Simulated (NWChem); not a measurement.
C₂H₃O (charge +1): property calculation (part 1 of 3)

System: C₂H₃O, charge +1, SMILES CC#[O+].
Method: PBEOP/4-31G, RKS (NWChem 7.3.0).

The geometry comes from this level: PBE0-D4/def2-TZVP.

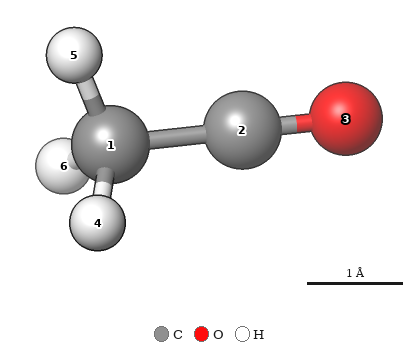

**Figure 1.** The structure as given in the input (ball-and-stick view, seen at a tilt; atoms are numbered from 1 in the order of the input). Bond lengths as drawn: C–C 1.42 Å, C–H 1.10 Å and C–O 1.11 Å.

## The input
```
start c2h3o
memory stack 880 mb heap 220 mb global 1100 mb
charge 1

geometry units au noautoz
  C     -0.60773592     0.58279154    -0.36396125
  C      1.16728383    -1.11985170     0.69919867
  O      2.55850020    -2.45286451     1.53200097
  H     -0.13927282     0.84489655    -2.36820478
  H     -2.50218636    -0.23810549    -0.15779213
  H     -0.47639996     2.38332259     0.65856955
end

basis spherical
  * library 4-31G
end

dft
  xc pbeop
  grid medium
  mulliken
end

property
  efieldgrad
  octupole
  mulliken
  moldenfile
  molden_norm janpa
end

task dft property
```

Hardware: 1 thread of Intel Xeon (Granite Rapids), 160 GiB of memory available, shared host.

Run as:
```bash
nwchem c2h3o.nw > c2h3o.out
```

## What the program printed
```
Northwest Computational Chemistry Package (NWChem) 7.3.0
             --------------------------------------------------------

           Job information
           ---------------

    nwchem branch   = 7.3.0
    use scalapack   = T
    input           = c2h3o.nw
    prefix          = c2h3o.
    data base       = ./c2h3o.db
    status          = startup
    nproc           =        1

           Memory information
           ------------------

    heap     =     28835840 doubles =      220.0 Mbytes
    stack    =    115343357 doubles =      880.0 Mbytes
    global   =    144179200 doubles =     1100.0 Mbytes (distinct from heap & stack)
    total    =    288358397 doubles =     2200.0 Mbytes
    verify   = yes
    hardfail = no

           Directory information
           ---------------------

  0 permanent = .
  0 scratch   = .

                                NWChem Input Module
                                -------------------

 C3  symmetry detected

                             Geometry "geometry" -> ""
                             -------------------------

 Output coordinates in a.u. (scale by  1.000000000 to convert to a.u.)

  No.       Tag          Charge          X              Y              Z
 ---- ---------------- ---------- -------------- -------------- --------------
    1 C                    6.0000     0.00000000     0.00000000     2.27616012
    2 C                    6.0000     0.00000000    -0.00000000    -0.40339167
    3 O                    8.0000     0.00000000     0.00000000    -2.50243084
    4 H                    1.0000    -1.66813990     1.04784830     2.92761199
    5 H                    1.0000    -0.07339330    -1.96857568     2.92761199
    6 H                    1.0000     1.74153320     0.92072738     2.92761199

      Atomic Mass
      -----------

      C                 12.000000
      O                 15.994910
      H                  1.007825

 Effective nuclear repulsion energy (a.u.)      64.7081367118

            Nuclear Dipole moment (a.u.)
            ----------------------------
        X                 Y               Z
 ---------------- ---------------- ----------------
     0.0000000000    -0.0000000000     0.0000000000

      Symmetry information
      --------------------

 Group name             C3
 Group number              5
 Group order               3
 No. of unique centers     4

      Symmetry unique atoms

     1    2    3    4

            XYZ format geometry
            -------------------
     6
 geometry
 C                     0.00000000     0.00000000     1.20449215
 C                     0.00000000    -0.00000000    -0.21346569
 O                     0.00000000     0.00000000    -1.32422947
 H                    -0.88274168     0.55449748     1.54922566
 H                    -0.03883806    -1.04172546     1.54922566
 H                     0.92157975     0.48722798     1.54922566

 ==============================================================================
                                internuclear distances
 ------------------------------------------------------------------------------
       center one      |      center two      | atomic units |       a.u.
 ------------------------------------------------------------------------------
    2 C                |   1 C                |     2.67955  |     2.67955
    3 O                |   2 C                |     2.09904  |     2.09904
    4 H                |   1 C                |     2.07487  |     2.07487
    5 H                |   1 C                |     2.07487  |     2.07487
    6 H                |   1 C                |     2.07487  |     2.07487
 ------------------------------------------------------------------------------
                         number of included internuclear distances:          5
 ==============================================================================

 ==============================================================================
                                 internuclear angles
 ------------------------------------------------------------------------------
        center 1       |       center 2       |       center 3       |  degrees
 ------------------------------------------------------------------------------
    2 C                |   1 C                |   4 H                |   108.30
    2 C                |   1 C                |   5 H                |   108.30
    2 C                |   1 C                |   6 H                |   108.30
    4 H                |   1 C                |   5 H                |   110.62
    4 H                |   1 C                |   6 H                |   110.62
    5 H                |   1 C                |   6 H                |   110.62
    1 C                |   2 C                |   3 O                |   180.00
 ------------------------------------------------------------------------------
                            number of included internuclear angles:          7
 ==============================================================================

 Summary of "ao basis" -> "" (spherical)
 ------------------------------------------------------------------------------
       Tag                 Description            Shells   Functions and Types
 ---------------- ------------------------------  ------  ---------------------
 *                           4-31G                    on all atoms

                              NWChem Property Module
                              ----------------------

  itol2e modified to match energy
  convergence criterion.

                                 NWChem DFT Module
                                 -----------------

                      Basis "ao basis" -> "ao basis" (spherical)
                      -----
  [basis functions not shown]

 Summary of "ao basis" -> "ao basis" (spherical)
 ------------------------------------------------------------------------------
       Tag                 Description            Shells   Functions and Types
 ---------------- ------------------------------  ------  ---------------------
 C                           4-31G                   5        9   3s2p
 O                           4-31G                   5        9   3s2p
 H                           4-31G                   2        2   2s

 Summary of "ao basis" -> "ao basis" (spherical)
 ------------------------------------------------------------------------------
       Tag                 Description            Shells   Functions and Types
 ---------------- ------------------------------  ------  ---------------------
 C                           4-31G                   5        9   3s2p
 O                           4-31G                   5        9   3s2p
 H                           4-31G                   2        2   2s

      Symmetry analysis of basis
      --------------------------

        a          17
        e+          8
        e-          8

  Caching 1-el integrals
  Rotation of axis
  itol2e modified to match energy
  convergence criterion.

            General Information
            -------------------
          SCF calculation type: DFT
          Wavefunction type:  closed shell.
          No. of atoms     :     6
          No. of electrons :    22
           Alpha electrons :    11
            Beta electrons :    11
          Charge           :     1
          Spin multiplicity:     1
          Use of symmetry is: on ; symmetry adaption is: on
          Maximum number of iterations:  50
          AO basis - number of functions:    33
                     number of shells:    21
          Convergence on energy requested:  1.00D-07
          Convergence on density requested:  1.00D-05
          Convergence on gradient requested:  5.00D-04

              XC Information
              --------------
                        PBEOP Method XC Functional
          PerdewBurkeErnzerhof Exchange Functional  1.000
                    OP_PBE96 Correlation Potential  1.000

             Grid Information
             ----------------
          Grid used for XC integration:  fine
          Radial quadrature: Mura-Knowles
          Angular quadrature: Lebedev.
          Tag              B.-S. Rad. Rad. Pts. Rad. Cut. Ang. Pts.
          ---              ---------- --------- --------- ---------
          C                   0.70       70           7.0       590
          O                   0.60       70           8.0       590
          H                   0.35       60           8.0       590
          Grid pruning is: on
          Number of quadrature shells:   270
          Spatial weights used:  Erf1

          Convergence Information
          -----------------------
          Convergence aids based upon iterative change in
          total energy or number of iterations.
          Levelshifting, if invoked, occurs when the
          HOMO/LUMO gap drops below (HL_TOL):  1.00D-02
          DIIS, if invoked, will attempt to extrapolate
          using up to (NFOCK): 10 stored Fock matrices.

                    Damping( 0%)  Levelshifting(0.5)       DIIS
                  --------------- ------------------- ---------------
          dE  on:    start            ASAP                start
          dE off:    2 iters         50 iters            50 iters

      Screening Tolerance Information
      -------------------------------
          Density screening/tol_rho:  1.00D-11
          AO Gaussian exp screening on grid/accAOfunc:  16
          CD Gaussian exp screening on grid/accCDfunc:  20
          XC Gaussian exp screening on grid/accXCfunc:  20
          Schwarz screening/accCoul:  1.00D-08

      Superposition of Atomic Density Guess
      -------------------------------------

 Sum of atomic energies:        -151.40856164

 Renormalizing density from      23.00 to     22

      Non-variational initial energy
      ------------------------------

 Total energy =    -148.357452
 1-e energy   =    -318.547218
 2-e energy   =     105.481629
 HOMO         =      -0.844250
 LUMO         =      -0.347737

      Symmetry analysis of molecular orbitals - initial
      -------------------------------------------------

  Numbering of irreducible representations:

     1 a           2 e+          3 e-

  Orbital symmetries:

     1 a           2 a           3 a           4 a           5 a
     6 a           7 e+          8 e+          9 a          10 e+
    11 e+         12 e+         13 e+         14 a          15 a
    16 e+         17 e+         18 a          19 e+         20 e+
    21 a

   Time after variat. SCF:      0.1

     ---------------------------------------------
      Total Density - Mulliken Population Analysis
     ---------------------------------------------

    Atom       Charge   Shell Charges
 -----------   ------   -------------------------------------------------------
    1 C    6     6.79   2.00  0.67  2.11  0.82  1.20
    2 C    6     4.77   2.00  0.70  1.33  0.44  0.31
    3 O    8     8.72   2.00  0.96  3.22  1.02  1.52
    4 H    1     0.58   0.41  0.17
    5 H    1     0.58   0.41  0.17
    6 H    1     0.58   0.41  0.17
   Time prior to 1st pass:      0.1

 Grid_pts file          = ./c2h3o.gridpts.0
 Record size in doubles =  12289        No. of grid_pts per rec  =   3070
 Max. records in memory =     59        Max. recs in file   = *********

           Memory utilization after 1st SCF pass:
           Heap Space remaining (MW):        0.00                  54
          Stack Space remaining (MW):      115.34           115342996

   convergence    iter        energy       DeltaE   RMS-Dens  Diis-err    time
 ---------------- ----- ----------------- --------- --------- ---------  ------
 d= 0,ls=0.0,diis     1   -152.3630947538 -2.17D+02  7.57D-02  1.90D+00     0.2
 d= 0,ls=0.0,diis     2   -150.6931325995  1.67D+00  6.33D-02  1.61D+01     0.3
 d= 0,ls=0.0,diis     3   -152.5421798256 -1.85D+00  7.78D-03  1.54D-01     0.3
 d= 0,ls=0.0,diis     4   -152.5548445547 -1.27D-02  3.21D-03  3.53D-02     0.4
 d= 0,ls=0.0,diis     5   -152.5588253094 -3.98D-03  1.19D-03  2.57D-03     0.5
  Resetting Diis
 d= 0,ls=0.0,diis     6   -152.5591132019 -2.88D-04  3.78D-04  2.64D-04     0.5
 d= 0,ls=0.0,diis     7   -152.5591531207 -3.99D-05  8.94D-05  4.01D-06     0.6
 d= 0,ls=0.0,diis     8   -152.5591501648  2.96D-06  7.54D-05  3.62D-05     0.7
 d= 0,ls=0.0,diis     9   -152.5591534418 -3.28D-06  1.30D-05  3.45D-07     0.7
 d= 0,ls=0.0,diis    10   -152.5591534845 -4.27D-08  2.80D-06  2.68D-08     0.8

         Total DFT energy =     -152.559153484489
      One electron energy =     -327.437840909369
           Coulomb energy =      130.187115603443
    Exchange-Corr. energy =      -20.016564890389
 Nuclear repulsion energy =       64.708136711826

 Numeric. integr. density =       22.000000215792

     Total iterative time =      0.7s

                  Occupations of the irreducible representations
                  ----------------------------------------------

                     irrep           alpha         beta
                     --------     --------     --------
                     a                 7.0          7.0
                     e+                4.0          4.0
                     e-                0.0          0.0

                       DFT Final Molecular Orbital Analysis
                       ------------------------------------

 Vector    1  Occ=2.000000D+00  E=-1.915421D+01  Symmetry=a
              MO Center= -7.3D-21, -9.2D-20, -1.3D+00, r^2= 1.5D-02
   Bfn.  Coefficient  Atom+Function         Bfn.  Coefficient  Atom+Function
  ----- ------------  ---------------      ----- ------------  ---------------
    19      0.991392  3 O  s                 24     -0.070512  3 O  s
    20      0.065547  3 O  s                 18     -0.046001  2 C  pz
     6      0.028317  1 C  s
```

The NWChem run behind this (6 atoms in its input) took 1.4 s on one thread of Intel Xeon 6975P-C (Granite Rapids). The machine was shared with other jobs, which can slow a run.
